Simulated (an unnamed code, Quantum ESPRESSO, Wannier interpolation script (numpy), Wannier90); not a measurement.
# Spin Hall response of free-standing triangular W monolayer, spacing 2.74 A, part 2 of 3

Wanted: a Wannier model of free-standing triangular W monolayer, spacing 2.74 A with spin–orbit coupling and its spin Hall conductivity.

Quantum ESPRESSO and Wannier90; PBE, plane waves, spinors with spin–orbit coupling; Wannier interpolation.

So far. Step 2 (The state with spin–orbit coupling): The moments are lost.

## (7) Check of the interpolation

Level of this step: PBE plane-wave DFT on spinors with spin-orbit coupling, PseudoDojo norm-conserving fully relativistic potentials; Wannier interpolation (Wannier90).

Before any sum the model is held against the path.

w.win

```
(the same file with)
geninterp = true
```

Run with:

```
$ OMP_NUM_THREADS=1 postw90.x w > geninterp.out
```

The program printed:

```text
[excerpt: banners, tables of k-points and intermediate centres left out]
                                    SYSTEM
                                    ------
                              Lattice Vectors (Ang)
                    a_1     2.740000   0.000000   0.000000
                    a_2    -1.370000   2.372910   0.000000
                    a_3     0.000000   0.000000  14.000000
                   Unit Cell Volume:      91.02483  (Ang^3)
                        Reciprocal-Space Vectors (Ang^-1)
                    b_1     2.293133   1.323941  -0.000000
                    b_2     0.000000   2.647882   0.000000
                    b_3     0.000000  -0.000000   0.448799
 *----------------------------------------------------------------------------*
 |   Site       Fractional Coordinate          Cartesian Coordinate (Ang)     |
 +----------------------------------------------------------------------------+
 | w    1   0.00000   0.00000   0.50000   |    0.00000   0.00000   7.00000    |
 *----------------------------------------------------------------------------*
 *-------------------------------- POSTW90 -----------------------------------*
 |  Number of Wannier Functions               :                18             |
 |  Number of electrons per state             :                 1             |
 |  Scissor shift applied to conduction bands :             0.000             |
 |  Number of valence bands                   :       not defined             |
 |  Fermi energy (eV)                         :             0.000             |
 |  Output verbosity (1=low, 5=high)          :                 1             |
 |  Timing Level (1=low, 5=high)              :                 1             |
 |  Optimisation (0=memory, 3=speed)          :                 3             |
[... cut ...]
 *----------------------------------------------------------------------------*
 *----------------------------------------------------------------------------*
 *------------------------Generic Band Interpolation--------------------------*
 |  Compute Properties at given k-points      :                 T             |
 |  Calculate band gradients                  :                 F             |
 |  Write data into a single file             :                 T             |
 *----------------------------------------------------------------------------*
 *---------------------------------- K-MESH ----------------------------------*
 +----------------------------------------------------------------------------+
 |                    Distance to Nearest-Neighbour Shells                    |
 |                    ------------------------------------                    |
 |          Shell             Distance (Ang^-1)          Multiplicity         |
 |          -----             -----------------          ------------         |
 +----------------------------------------------------------------------------+
 | The b-vectors are chosen automatically                                     |
 | The following shells are used:                       1,  2                 |
 +----------------------------------------------------------------------------+
 |                        Shell   # Nearest-Neighbours                        |
 |                        -----   --------------------                        |
 |                          1               6                                 |
 |                          2               2                                 |
 +----------------------------------------------------------------------------+
 | Completeness relation is fully satisfied [Eq. (B1), PRB 56, 12847 (1997)]  |
 +----------------------------------------------------------------------------+
 |                  b_k Vectors (Ang^-1) and Weights (Ang^2)                  |
 |                  ----------------------------------------                  |
 |            No.         b_k(x)      b_k(y)      b_k(z)        w_b           |
 |            ---        --------------------------------     --------        |
 +----------------------------------------------------------------------------+
 |                           b_k Directions (Ang^-1)                          |
 |                           -----------------------                          |
 |            No.           x           y           z                         |
 |            ---        --------------------------------                     |
 +----------------------------------------------------------------------------+
 Reading restart information from file w.chk :
 written on   at 22:39:34 ... done
 *---------------------------------------------------------------------------*
 |                      Generic Band Interpolation routines                  |
 *---------------------------------------------------------------------------*
 |                                All done.                                  |
 *---------------------------------------------------------------------------*
 All done: postw90 exiting
```

Wannier model against the run's bands. The electronic bands at the labelled points (eV, zero at the Fermi level; # counts the bands kept):

```
point     #3     #4     #5     #6     #7     #8    #9   #10
    Γ  -1.57  -1.56  -0.36  -0.36   0.32   0.32  0.43  0.43
    M  -2.49  -2.49   0.96   0.96   2.31   2.31  2.76  2.76
    K  -1.09  -1.09  -1.07  -1.07  -0.61  -0.61  1.41  1.42
    Γ  -1.57  -1.56  -0.36  -0.36   0.32   0.32  0.43  0.43
```

The same for DFT:

```
point     #3     #4     #5     #6     #7     #8    #9   #10
    Γ  -1.57  -1.56  -0.36  -0.36   0.32   0.32  0.43  0.43
    M  -2.49  -2.49   0.96   0.96   2.31   2.31  2.76  2.76
    K  -1.09  -1.09  -1.07  -1.07  -0.61  -0.61  1.41  1.42
    Γ  -1.57  -1.56  -0.36  -0.36   0.32   0.32  0.43  0.43
```

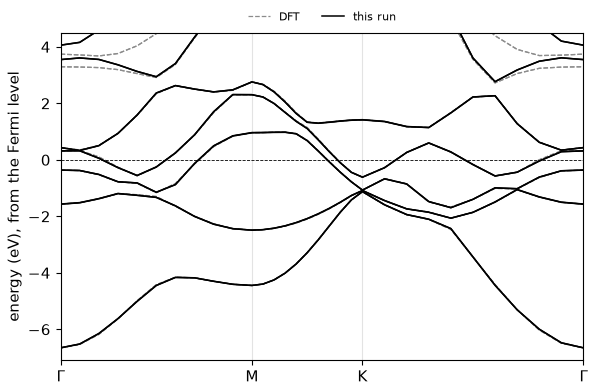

Electronic bands along the path; dashed: DFT.

Numbers from this step:

```
miss along the path near the Fermi energy, r.m.s.  : 0.0125 eV
miss along the path near the Fermi energy, largest : 0.0472 eV
```

## (8) Sums over the zone

The spin Berry curvature peaks sharply where spin–orbit coupling splits states near the Fermi energy, so the sum is repeated on finer meshes, and a temperature smooths the occupation step.

A script takes Wannier90's subspace and gauge as they are, with no iterations of its own, and reads the exact spin matrices. Pairs of states closer than 0.02 eV are damped in the spin and orbital sums (the key broadening serves the optics alone). Meshes are rounded to multiples of the Wannier mesh, and the results are averaged over the point group, which imposes its zeros and equalities. The key l_leaves_out drops the listed p shells from the orbital operator. The cell holds 14.0 Å along the normal, vacuum included. Logs give S/cm of that cell; tables and results give the sheet's conductance, and components with a current or field along the normal have no meaning. The axis is that of the majority spin, which the programs print as a positive magnetization.

berry.in

```
seed = w
model = wannier90
reduce_mesh = true
fermi_energy = -0.40359
temperature = 300
threads = 2
electrons = 6
meshes = 66 66 1  150 150 1  222 222 1
outer_window = -7.26 30.81
frozen_window = -7.26 2.6
l_leaves_out = 2  # p shells of the metals
broadening = 0.2
```

Run with:

```
$ python berry.py berry.in
```

The program printed:

```text
Wannier interpolation of Berry-phase quantities

 bands 81, functions 18, k-points 36 (6 6 1), neighbours 8
 states in the outer window: 60 to 80; frozen: 10 to 10
 subspace: Omega_I = 19.6800 A^2 [...]; least singular value of the projections 4.93e-02; [...]; share on the trial orbitals 0.9769
 total spread 32.8505 A^2
   n      centre (A)                     spread (A^2)
   1    0.0000    0.0000    7.0000     2.2943
   2    0.0000    0.0000    7.0000     2.2943
   3    0.0000    0.0000    7.0000     2.5517
   4    0.0000    0.0000    7.0000     2.5516
   5    0.0000    0.0000    7.0000     2.7994
   6    0.0000    0.0000    7.0000     2.7994
[...]
sums are averaged over 48 operations of the point group (24 with time reversal)
 Fermi level of the model for 6 electrons at 300 K: -0.4181 eV (-14 meV from the typed one)
 model ready after 1 s

 anomalous Hall conductivity at the Fermi level (S/cm)
   mesh            T = 0: yz          zx          xy    |  T: yz          zx          xy       seconds   points summed
   66   66    1          0.0         0.0         0.0  |         0.0         0.0         0.0       1.1      4356
  150  150    1          0.0         0.0         0.0  |         0.0         0.0         0.0       0.7      2340
  222  222    1          0.0         0.0         0.0  |         0.0         0.0         0.0       1.2      4788
 mesh 66 66 1: spin Hall z:xy x:yz y:zx    -294.6      -5.6       3.6; orbital    1180.9    -344.3     357.1; Nernst   0.000   0.000   0.000
 mesh 150 150 1: spin Hall z:xy x:yz y:zx    -294.3      -5.7       3.7; orbital    1181.1    -344.1     357.7; Nernst   0.000   0.000   0.000
 mesh 222 222 1: spin Hall z:xy x:yz y:zx    -294.5      -5.8       3.7; orbital    1181.2    -344.0     357.8; Nernst   0.000   0.000   0.000
 largest part removed by the averaging on the shifted mesh 66 66 1 (noise of model and mesh): ahc 0, shc 0, ohc 2

 at the Fermi level, T = 300 K: states below 6.000, density of states 1.402 /eV a cell
[...]
plasma energies xx yy zz (eV):    5.406    5.406    0.000
[...]
spin Hall conductivity ((hbar/e) S/cm); rows current, columns field
   x         0.0        0.0        0.0
             0.0        0.0       -5.8
             0.0       -3.7        0.0
   y         0.0        0.0        5.8
             0.0        0.0        0.0
             3.7        0.0        0.0
   z         0.0     -294.5        0.0
           294.5        0.0        0.0
             0.0        0.0        0.0
 orbital (atom-centred) Hall conductivity ((hbar/e) S/cm); rows current, columns field
   x         0.0        0.0        0.0
             0.0        0.0     -344.0
             0.0     -357.8        0.0
   y         0.0        0.0      344.0
             0.0        0.0        0.0
           357.8        0.0        0.0
   z         0.0     1181.2        0.0
         -1181.2        0.0        0.0
             0.0        0.0        0.0
[...]
done after 4 s
```

Wall time 4.4 s (2 threads); peak memory 0.2 GiB; 7.6 s of CPU time.

The model follows the run's bands within 1.5 eV of the Fermi energy to 12 meV r.m.s. and 47 meV at worst, inside the 50 and 400 meV that were set as limits.

On the meshes from coarse to fine the spin Hall component z:xy at 300 K reads -1.065, -1.064 and -1.064 (hbar/e) e²/h. The last step changes it by under 1 %, so at the Fermi energy the sum has settled for this model.

T = 300 K, mesh [222, 222, 1]. The spin Hall conductivity, z:xy by shift of the Fermi energy, zero at the neutral filling:

```
shift of the Fermi energy (eV)  spin Hall conductivity, z:xy ((hbar/e) e²/h)
                          -1.4                                         0.925
                          -1.2                                         0.742
                          -1.0                                         -2.88
                          -0.8                                        -0.786
                          -0.6                                         -1.10
                          -0.4                                         -1.44
                          -0.2                                         -1.29
                           0.0                                         -1.06
                           0.2                                        -0.858
                           0.4                                        -0.445
                           0.6                                         0.366
                           0.8                                          1.37
                           1.0                                          1.35
                           1.2                                        0.0780
                           1.4                                        -0.864
```

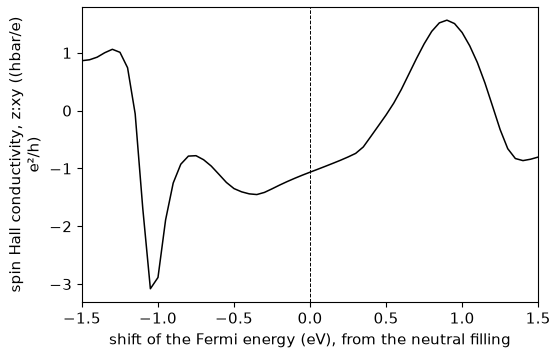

Spin Hall conductivity, z:xy against shift of the Fermi energy.

The orbital current is built from atom-centred L of d and f shells and p of p-block atoms; its size, and at times its sign, hang on that choice and on the model.

T = 300 K, mesh [222, 222, 1]. Table of orbital Hall conductivity, z:xy by shift of the Fermi energy, zero at the neutral filling:

```
shift of the Fermi energy (eV)  orbital Hall conductivity, z:xy ((hbar/e) e²/h)
                          -1.4                                             2.51
                          -1.2                                             2.80
                          -1.0                                             5.21
                          -0.8                                             3.59
                          -0.6                                             3.21
                          -0.4                                             3.81
                          -0.2                                             4.06
                           0.0                                             4.27
                           0.2                                             4.48
                           0.4                                             4.69
                           0.6                                             4.82
                           0.8                                             5.06
                           1.0                                             5.11
                           1.2                                             4.72
                           1.4                                             4.69
```

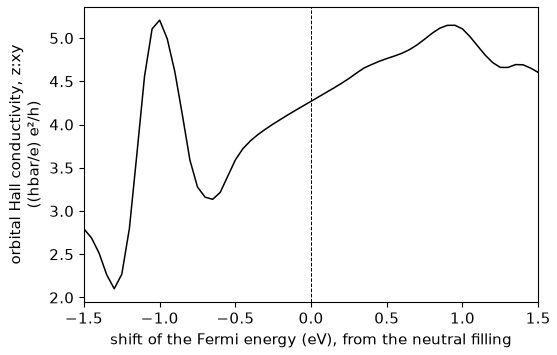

Orbital Hall conductivity, z:xy against shift of the Fermi energy.

[end of part 2 of 3]

[Logs and program files are shortened in this print: banners, set-up blocks, solver, clock and traceback lines can be left out without a mark of their own.]

[Logs are printed without paths, hosts, clocks, repeated set-up lines and the standing remarks that a program may print on its own settings, such as how far it seeks lower states.]

[Hosts, paths, dates, database ids (printed as entryN), source tags and the programs' standing remarks are cut or masked in the printed files.]

[Where a cell is said to come from a database of computed structures, the database is the Materials Project.]

[Lattice constants of own cells that a recipe calls measured were typed without a cited source.]

[This study's Quantum ESPRESSO runs used version 7.5.]
